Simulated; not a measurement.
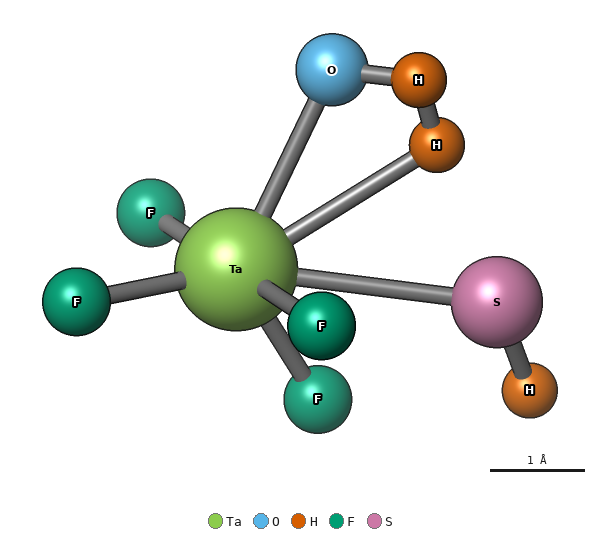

Fig. 1: The starting structure (ball-and-stick view, seen at a tilt). Sticks mark near contacts. Bond lengths as drawn: F–Ta 1.93 Å, H–H 0.85 Å, H–O 1.01 Å, H–S 1.40 Å, H–Ta 2.52 Å, O–Ta 2.37 Å and S–Ta 2.80 Å.

# Geometry relaxation of TaH$_{3}$SOF$_{4}$

The run: geometry relaxation of TaH$_{3}$SOF$_{4}$. Method and program: RKS PBE0/def2-SVP.

The input holds or restrains some coordinates. It belongs to a series of runs on one base structure; here: pulled along the bonds that form and break, towards end A.

Log
```
The last accepted step is kept in [file] (removed where the run ends without a failure and the disk answers)
Engine: dft, aarch64-unknown-linux-gnu
Functional definition: PBE0
  parameter a = 0.25
  parameter kappa = 0.804
  parameter beta = 0.06672455060314922
  exchange = (1 - a)*pbe_x(kappa = kappa, mu = beta*pi^2/3) + a*exact_x
  correlation = pbe_c(beta = beta)
1378 factors; integrals over basis functions are off by at most 3.0e-4 eV
mean field evaluation 1: about -25309.9814 eV, gradient 8.1e1 eV
mean field evaluation 2: about -25137.0670 eV, gradient 2.9e2 eV
mean field evaluation 4: about -25321.9867 eV, gradient 1.9e1 eV
mean field evaluation 8: about -25322.7027 eV, gradient 4.2e-1 eV
mean field evaluation 16: about -25322.7972 eV, gradient 2.1e-3 eV
mean field -25322.79720819 eV, -930.5956329925 hartree, gradient 4.5e-5 eV, S^2 0.000000; 0 other end points of the search recorded, 0 dependent functions left out
the calculation of the forces begins
reference -25322.79725685 eV, -930.5956347807 hartree; 38, 38 occupied and 97, 97 virtual orbitals, 1378 factors
relax step   1: F+E_penalty+E_count = -25322.79720819 eV  Δ(F+E_penalty+E_count) = +0.000e0 eV  max|allowed force component| = 4.411e0 eV/Å  E_restraint = 26.78917455 eV  max|allowed force component, restraints' pulls added| = 3.257e1 eV/Å  Δτ_max = 0.0000 Å  (36 SCF iters, accepted)
  distance Ta 0 - S 7 = 2.8000 Å
  distance H 9 - O 1 = 1.3773 Å
  distance Ta 0 - O 1 = 2.3700 Å
  distance H 9 - S 7 = 1.8000 Å
these checks for a lower state are left out or cut short: starts, cluster_reference, orbital_swaps, neighbouring_geometries, increment
1378 factors; integrals over basis functions are off by at most 6.6e-4 eV
mean field -25324.00409238 eV, -930.6399851684 hartree, gradient 5.3e-5 eV, S^2 0.000000; 0 other end points of the search recorded, 0 dependent functions left out
[... from here on the field's lines of each further geometry are left out, up to the last ...]
relax step   2: F+E_penalty+E_count = -25324.00409238 eV  Δ(F+E_penalty+E_count) = -1.207e0 eV  max|allowed force component| = 4.148e0 eV/Å  E_restraint = 12.87557830 eV  max|allowed force component, restraints' pulls added| = 2.287e1 eV/Å  Δτ_max = 0.1949 Å  (41 SCF iters, accepted)
relax step   3: F+E_penalty+E_count = -25325.15636236 eV  Δ(F+E_penalty+E_count) = -1.152e0 eV  max|allowed force component| = 4.844e0 eV/Å  E_restraint = 4.78274776 eV  max|allowed force component, restraints' pulls added| = 1.295e1 eV/Å  Δτ_max = 0.1948 Å  (39 SCF iters, accepted)
relax step   4: F+E_penalty+E_count = -25326.91578189 eV  Δ(F+E_penalty+E_count) = -1.759e0 eV  max|allowed force component| = 4.254e0 eV/Å  E_restraint = 0.85057644 eV  max|allowed force component, restraints' pulls added| = 5.277e0 eV/Å  Δτ_max = 0.1993 Å  (38 SCF iters, accepted)
relax step   5: F+E_penalty+E_count = -25328.34228632 eV  Δ(F+E_penalty+E_count) = -1.427e0 eV  max|allowed force component| = 1.876e0 eV/Å  E_restraint = 0.05386590 eV  max|allowed force component, restraints' pulls added| = 1.618e0 eV/Å  Δτ_max = 0.1948 Å  (36 SCF iters, accepted)
relax step   6: F+E_penalty+E_count = -25328.70854171 eV  Δ(F+E_penalty+E_count) = -3.663e-1 eV  max|allowed force component| = 1.491e0 eV/Å  E_restraint = 0.04651124 eV  max|allowed force component, restraints' pulls added| = 1.516e0 eV/Å  Δτ_max = 0.1948 Å  (36 SCF iters, accepted)
relax step   7: F+E_penalty+E_count = -25328.85779022 eV  Δ(F+E_penalty+E_count) = -1.492e-1 eV  max|allowed force component| = 1.502e0 eV/Å  E_restraint = 0.06399616 eV  max|allowed force component, restraints' pulls added| = 1.530e0 eV/Å  Δτ_max = 0.1943 Å  (32 SCF iters, accepted)
relax step   8: F+E_penalty+E_count = -25328.97353516 eV  Δ(F+E_penalty+E_count) = -1.157e-1 eV  max|allowed force component| = 1.707e0 eV/Å  E_restraint = 0.06027667 eV  max|allowed force component, restraints' pulls added| = 4.887e-1 eV/Å  Δτ_max = 0.2000 Å  (36 SCF iters, accepted)
relax step   9: F+E_penalty+E_count = -25329.01135263 eV  Δ(F+E_penalty+E_count) = -3.782e-2 eV  max|allowed force component| = 1.610e0 eV/Å  E_restraint = 0.05674029 eV  max|allowed force component, restraints' pulls added| = 2.044e-1 eV/Å  Δτ_max = 0.1826 Å  (35 SCF iters, accepted)
relax step  10: F+E_penalty+E_count = -25329.03875932 eV  Δ(F+E_penalty+E_count) = -2.741e-2 eV  max|allowed force component| = 1.725e0 eV/Å  E_restraint = 0.05499586 eV  max|allowed force component, restraints' pulls added| = 2.749e-1 eV/Å  Δτ_max = 0.1970 Å  (35 SCF iters, accepted)
relax step  11: F+E_penalty+E_count = -25329.06095459 eV  Δ(F+E_penalty+E_count) = -2.220e-2 eV  max|allowed force component| = 1.597e0 eV/Å  E_restraint = 0.05455125 eV  max|allowed force component, restraints' pulls added| = 4.151e-1 eV/Å  Δτ_max = 0.1965 Å  (30 SCF iters, accepted)
relax step  12: F+E_penalty+E_count = -25329.07682986 eV  Δ(F+E_penalty+E_count) = -1.588e-2 eV  max|allowed force component| = 1.522e0 eV/Å  E_restraint = 0.05061679 eV  max|allowed force component, restraints' pulls added| = 4.291e-1 eV/Å  Δτ_max = 0.1968 Å  (29 SCF iters, accepted)
relax step  13: F+E_penalty+E_count = -25329.09740631 eV  Δ(F+E_penalty+E_count) = -2.058e-2 eV  max|allowed force component| = 1.636e0 eV/Å  E_restraint = 0.04484217 eV  max|allowed force component, restraints' pulls added| = 3.440e-1 eV/Å  Δτ_max = 0.1997 Å  (35 SCF iters, accepted)
relax step  14: F+E_penalty+E_count = -25329.10994921 eV  Δ(F+E_penalty+E_count) = -1.254e-2 eV  max|allowed force component| = 1.528e0 eV/Å  E_restraint = 0.04160130 eV  max|allowed force component, restraints' pulls added| = 1.565e-1 eV/Å  Δτ_max = 0.1995 Å  (35 SCF iters, accepted)
the calculation of the forces begins
reference -25329.11904875 eV, -930.8279563480 hartree; 38, 38 occupied and 97, 97 virtual orbitals, 1378 factors
relax step  15: F+E_penalty+E_count = -25329.11899873 eV  Δ(F+E_penalty+E_count) = -9.050e-3 eV  max|allowed force component| = 1.486e0 eV/Å  E_restraint = 0.04208377 eV  max|allowed force component, restraints' pulls added| = 8.849e-2 eV/Å  Δτ_max = 0.1481 Å  (31 SCF iters, accepted)
```

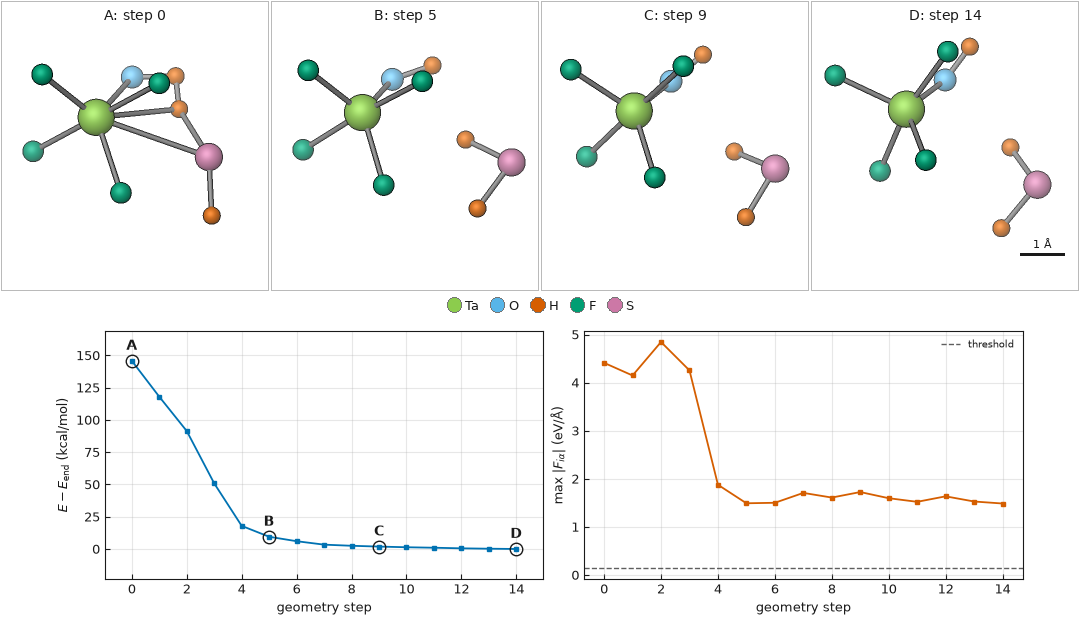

Fig. 2: Frames of the restrained relaxation (ball-and-stick view, seen at a tilt) above the curves, on which the letters mark them (the first geometry is step 0 here and step 1 in the log).

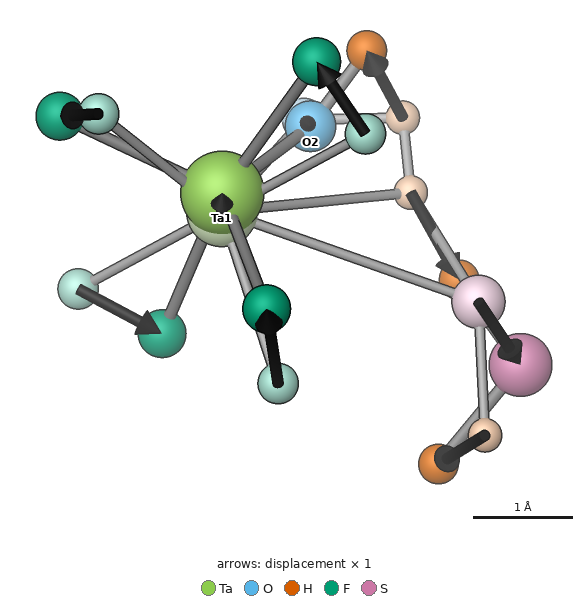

Fig. 3: Start (faint) and end (solid) with the displacements as black arrows, at true length (ball-and-stick view, seen at a tilt). The two geometries are laid on each other by the best rigid fit. The largest move after the best rigid fit is that of H9, 1.34 Å. By element the largest moves are H 1.34 Å, F 1.26 Å, S 0.97 Å, O 0.59 Å, Ta 0.27 Å. Distances before and after: H3–H10 0.850 → 2.567 Å, Ta1–S8 2.800 → 3.693 Å, Ta1–H10 2.522 → 3.271 Å, S8–H10 1.800 → 1.380 Å. New bonds form: S8–H10 (1.80 → 1.38 Å). Bonds break: Ta1–S8 (2.80 → 3.69 Å). Among the angles that change: H9–S8–H10 140.9° → 92.5°, O2–Ta1–F7 120.0° → 135.3°, F4–Ta1–F5 180.0° → 168.4°. Over 14 geometry steps the energy falls by 145.8 kcal/mol. Largest force component: 4.4 eV/Å at the start, 1.5 eV/Å at the end. (Atoms are counted from 1 in the order of the input.)

```
  distance Ta 0 - S 7 = 3.6933 Å
  distance H 9 - O 1 = 2.2156 Å
  distance Ta 0 - O 1 = 1.9716 Å
  distance H 9 - S 7 = 1.3803 Å
1378 factors; integrals over basis functions are off by at most 6.2e-4 eV
mean field -25329.11899873 eV, -930.8279545097 hartree, gradient 1.9e-5 eV, S^2 0.000000; 1 other end points of the search recorded, 0 dependent functions left out
the calculation of the forces begins
reference -25329.11904875 eV, -930.8279563480 hartree; 38, 38 occupied and 97, 97 virtual orbitals, 1378 factors
Total energy: -25329.11904875 eV, -930.8279563480 hartree
Atom 0 at    -0.073835     0.173988     0.127143 Å, force     1.486465    -0.322711     0.301196 eV/Å
Atom 1 at     1.878978    -0.005306     0.331042 Å, force    -1.480058     0.266164    -0.235691 eV/Å
Atom 2 at     2.288871     0.353692     1.128450 Å, force     0.006376     0.009006     0.020738 eV/Å
Atom 3 at    -0.042097     0.943567     1.851545 Å, force     0.010754     0.019608    -0.004907 eV/Å
Atom 4 at     0.075375    -0.881278    -1.420624 Å, force     0.027472    -0.015789    -0.003668 eV/Å
Atom 5 at    -0.545558     1.737281    -0.740436 Å, force    -0.005449     0.023561    -0.013262 eV/Å
Atom 6 at    -1.559417    -0.816487     0.666957 Å, force     0.009387     0.006296    -0.026589 eV/Å
Atom 7 at     1.248979    -3.077882     1.274264 Å, force     0.323495     0.570213    -0.256090 eV/Å
Atom 8 at     0.856172    -3.536591     0.068371 Å, force     0.004709    -0.007422    -0.048955 eV/Å
Atom 9 at     2.126931    -2.173983     0.710788 Å, force    -0.383152    -0.548926     0.267228 eV/Å
Dipole moment:     0.337844     0.046910    -0.000668 e Å
```

Trajectory as extended XYZ (Å, eV, eV/Å), 11 of the 15 frames kept, from step=1 to step=15
```
10
Properties=species:S:1:pos:R:3:forces:R:3 step=1 energy=-25322.79721
Ta    0.0000    0.0000    0.0000    0.9677  -2.9836   1.0525
O     2.3700    0.0000    0.0000   -2.8474  -0.6119   0.5531
H     2.7071   -0.5308    0.7903    3.5270   3.8086   0.6422
F     0.0000    0.0000    1.9300   -0.6557   2.4656  -1.1428
F     0.0000    0.0000   -1.9300    0.3503   0.0068   1.6668
F    -0.9650    1.6714    0.0000    0.9997  -1.7363   0.2300
F    -0.9650   -1.6714    0.0000   -1.6490   3.0540  -1.8182
S     0.8829   -2.2490    1.4151    1.9987  -0.2729   1.1974
H     0.0982   -3.3559    1.0702    1.4092   0.6808  -0.8114
H     2.1262   -1.1473    0.7219   -4.1005  -4.4112  -1.5696
10
Properties=species:S:1:pos:R:3:forces:R:3 step=2 energy=-25324.00409
Ta    0.0235    0.0902   -0.0581    1.7810  -4.1480   3.5189
O     2.2995    0.0800   -0.0348   -2.2662  -1.2067   1.8804
H     2.7084   -0.5015    0.7705    0.1391   3.2767  -2.0637
F    -0.0043    0.0236    1.9081   -0.3919   1.7027  -2.1791
F     0.0038    0.0023   -1.9292    0.2034   0.1505   0.2837
F    -0.9633    1.6704    0.0011    0.4138  -0.4863  -0.1570
F    -0.9689   -1.6292   -0.0153    0.0490   3.4928  -1.2434
S     1.0006   -2.3592    1.4966    1.6209   0.1307   1.6753
H     0.1118   -3.3525    1.0620    1.4774   0.8117  -1.1234
H     2.0434   -1.3071    0.7966   -3.0267  -3.7242  -0.5916
10
Properties=species:S:1:pos:R:3:forces:R:3 step=4 energy=-25326.91578
Ta    0.0904    0.2021   -0.0973    1.5146  -4.2536   3.0001
O     2.1498    0.2128   -0.0571   -1.5359  -1.6841   2.0533
H     2.6500   -0.3958    0.6648   -1.5451   2.6826  -2.4705
F    -0.0052    0.0537    1.8348    0.0361   0.7267  -1.6998
F     0.0058    0.0097   -1.9412    0.0761   0.2074  -0.4804
F    -0.9618    1.6930   -0.0139   -0.1129   0.8857  -0.2938
F    -0.9218   -1.5192   -0.0369    1.2658   2.8641  -0.5122
S     1.1732   -2.5865    1.6974    0.5609  -0.7712   0.7952
H     0.1572   -3.3103    1.0219    1.4859   1.4023  -0.3193
H     1.9166   -1.6425    0.9249   -1.7455  -2.0600  -0.0727
10
Properties=species:S:1:pos:R:3:forces:R:3 step=5 energy=-25328.34229
Ta    0.0872    0.1798   -0.0812    1.2926  -1.1248   0.7450
O     2.0671    0.1993   -0.0332   -1.8764  -0.2108   0.1131
H     2.5953   -0.3082    0.6141   -0.1627   0.7475  -0.3733
F    -0.0030    0.0788    1.7973   -0.0180   0.3329  -0.0879
F     0.0118    0.0214   -1.9468    0.1195   0.2240  -0.2477
F    -0.9372    1.7218   -0.0360    0.1882   0.2991  -0.2258
F    -0.8826   -1.4344   -0.0569    0.2259   0.6080  -0.1587
S     1.2649   -2.7252    1.7991   -0.1613  -0.3053  -0.7049
H     0.2139   -3.2440    1.0031    1.3517   0.9190   0.4782
H     1.8371   -1.7722    0.9382   -0.9594  -1.4896   0.4620
10
Properties=species:S:1:pos:R:3:forces:R:3 step=7 energy=-25328.85779
Ta    0.0271    0.1196   -0.0272    1.5017   0.2514  -0.0748
O     1.9859    0.0615   -0.0276   -0.8071   0.0035   1.3569
H     2.5622    0.0339    0.7901   -1.0034   0.1728  -1.3079
F    -0.0852    0.2459    1.8491    0.0355   0.1103  -0.0511
F     0.0366   -0.0337   -1.9033    0.0489   0.0104   0.0470
F    -0.7676    1.7963   -0.1689    0.0995  -0.1237   0.0003
F    -1.0456   -1.4046    0.0180   -0.0478  -0.0322   0.0182
S     1.3788   -2.8512    1.7514   -0.3146   0.2276  -1.1676
H     0.2959   -3.2263    0.9733    0.6977   0.1984   0.5118
H     1.8664   -2.0244    0.7426   -0.2104  -0.8186   0.6672
10
Properties=species:S:1:pos:R:3:forces:R:3 step=8 energy=-25328.97354
Ta   -0.0035    0.1418   -0.0017    1.7070  -0.1775   0.0764
O     1.9517    0.0017    0.0544   -1.4598   0.3138   0.3344
H     2.4946    0.0428    0.8648   -0.3965   0.0616  -0.4057
F    -0.1345    0.3908    1.8603    0.0332   0.0757   0.0008
F     0.0639   -0.1140   -1.8650    0.0164   0.0024   0.0120
F    -0.7512    1.8235   -0.2524    0.0316  -0.0007  -0.0251
F    -1.1087   -1.3577    0.1124   -0.0415   0.0797  -0.0141
S     1.4109   -2.8490    1.6785    0.1904   0.2641  -0.6834
H     0.3515   -3.2175    0.9154    0.1566   0.0032   0.1227
H     1.9797   -2.1454    0.6307   -0.2374  -0.6224   0.5820
10
Properties=species:S:1:pos:R:3:forces:R:3 step=9 energy=-25329.01135
Ta   -0.0274    0.1420    0.0257    1.6032  -0.0426  -0.0767
O     1.9264   -0.0246    0.1120   -1.6102   0.3790   0.0650
H     2.4264    0.0509    0.9395   -0.1753   0.0309  -0.1381
F    -0.1643    0.4876    1.8703    0.0576   0.0339   0.0718
F     0.0850   -0.2214   -1.8187    0.0103  -0.0207   0.0406
F    -0.6931    1.8398   -0.3288    0.0505  -0.0782  -0.0018
F    -1.2494   -1.2613    0.1778    0.0422   0.0167   0.0406
S     1.4660   -2.8523    1.6139    0.2088   0.2683  -0.5537
H     0.4230   -3.2474    0.8505    0.0451  -0.0474   0.0241
H     2.0619   -2.1963    0.5553   -0.2323  -0.5400   0.5282
10
Properties=species:S:1:pos:R:3:forces:R:3 step=11 energy=-25329.06096
Ta   -0.0431    0.1734    0.0696    1.3078  -0.2127  -0.0603
O     1.9069   -0.0052    0.2163   -1.5967   0.4023  -0.0654
H     2.3363    0.1767    1.0649   -0.0423  -0.0011  -0.0762
F    -0.1206    0.7259    1.8764    0.0442  -0.0697  -0.1686
F     0.1093   -0.4423   -1.7131    0.0033   0.0712   0.3371
F    -0.6300    1.8471   -0.4956    0.0739  -0.2616   0.0809
F    -1.3588   -1.1248    0.3803    0.2149   0.2709  -0.0256
S     1.4244   -2.9088    1.4876   -0.0044   0.1920  -0.6571
H     0.5743   -3.5289    0.6215    0.2449   0.1453   0.1768
H     2.0556   -2.1961    0.4896   -0.2456  -0.5365   0.4583
10
Properties=species:S:1:pos:R:3:forces:R:3 step=12 energy=-25329.07683
Ta   -0.0538    0.1857    0.0909    1.2881  -0.2335  -0.0538
O     1.8953   -0.0030    0.2625   -1.5216   0.4477   0.0464
H     2.3064    0.2529    1.1041   -0.0745  -0.0584  -0.1847
F    -0.1000    0.8315    1.8708    0.0470  -0.1030  -0.2296
F     0.1232   -0.5526   -1.6447   -0.0431   0.1217   0.4109
F    -0.6112    1.8351   -0.5724    0.0881  -0.3261   0.1208
F    -1.4127   -1.0430    0.4837    0.2275   0.2754  -0.0805
S     1.3728   -2.9552    1.4295    0.1177   0.2937  -0.7509
H     0.6665   -3.6272    0.4780    0.1874   0.1556   0.2030
H     2.0677   -2.2072    0.4952   -0.3167  -0.5731   0.5185
10
Properties=species:S:1:pos:R:3:forces:R:3 step=14 energy=-25329.10995
Ta   -0.0743    0.1952    0.1300    1.5281  -0.3108   0.0294
O     1.8822    0.0346    0.3131   -1.4537   0.2145  -0.0215
H     2.2785    0.2904    1.1575    0.0081   0.0459  -0.0673
F    -0.0431    0.9478    1.8590    0.0023  -0.0094   0.0690
F     0.1190   -0.8371   -1.4294   -0.0335   0.0133   0.0008
F    -0.5679    1.7587   -0.7256   -0.0078   0.0166  -0.0095
F    -1.5481   -0.8280    0.6348   -0.0163   0.0082   0.0319
S     1.2750   -3.0409    1.2948    0.2950   0.5454  -0.3659
H     0.8604   -3.6499    0.1635   -0.0099   0.0240  -0.0105
H     2.0726   -2.1539    0.5997   -0.3123  -0.5477   0.3435
10
Properties=species:S:1:pos:R:3:forces:R:3 step=15 energy=-25329.11900
Ta   -0.0738    0.1740    0.1271    1.4865  -0.3227   0.3012
O     1.8790   -0.0053    0.3310   -1.4801   0.2662  -0.2357
H     2.2889    0.3537    1.1284    0.0064   0.0090   0.0207
F    -0.0421    0.9436    1.8515    0.0108   0.0196  -0.0049
F     0.0754   -0.8813   -1.4206    0.0275  -0.0158  -0.0037
F    -0.5456    1.7373   -0.7404   -0.0054   0.0236  -0.0133
F    -1.5594   -0.8165    0.6670    0.0094   0.0063  -0.0266
S     1.2490   -3.0779    1.2743    0.3235   0.5702  -0.2561
H     0.8562   -3.5366    0.0684    0.0047  -0.0074  -0.0490
H     2.1269   -2.1740    0.7108   -0.3832  -0.5489   0.2672
```

This output came from the following input.

Input
```yaml
crystal:
  periodic: [false, false, false]
  atoms:
    - { symbol: Ta, position_ang: [0.0, 0.0, 0.0] }
    - { symbol: O, position_ang: [2.37, 0.0, 0.0] }
    - { symbol: H, position_ang: [2.7071, -0.5308, 0.7903] }
    - { symbol: F, position_ang: [0.0, 0.0, 1.93] }
    - { symbol: F, position_ang: [0.0, 0.0, -1.93] }
    - { symbol: F, position_ang: [-0.965, 1.6714, 0.0] }
    - { symbol: F, position_ang: [-0.965, -1.6714, 0.0] }
    - { symbol: S, position_ang: [0.8829, -2.249, 1.4151] }
    - { symbol: H, position_ang: [0.0982, -3.3559, 1.0702] }
    - { symbol: H, position_ang: [2.1262, -1.1473, 0.7219] }
basis:
  gaussian: { orbitals: def2-SVP }
hamiltonian:
  xc: pbe0
relax:
  f_tol: 0.15
  max_steps: 25
  restrain:
    - { distance: [0, 7], at: 3.7, k: 30.0 }
    - { distance: [9, 1], at: 2.21, k: 30.0 }
    - { distance: [0, 1], at: 2.02, k: 30.0 }
    - { distance: [9, 7], at: 1.4, k: 30.0 }
```

Launch command:
```bash
dft run input.yaml --threads 4 --pin off --max-ram 5120MiB --backend cpu --events-out ev --progress --plain --runs-dir out
```

Summary

| quantity | value |
| --- | --- |
| outcome | converged under the restraints of the input |
| total energy | −25329.1190 eV |
| mean-field energy | −25329.1190 eV |
| largest force (length of the vector) at the end, held atoms and coordinates included | 1.551 eV/Å |
| hardware | 4 threads of Arm Neoverse V1, 24 GiB of memory available, shared host |
| wall time | 54 s (CPU time 3.4 min) |
| peak memory | 0.38 GiB |
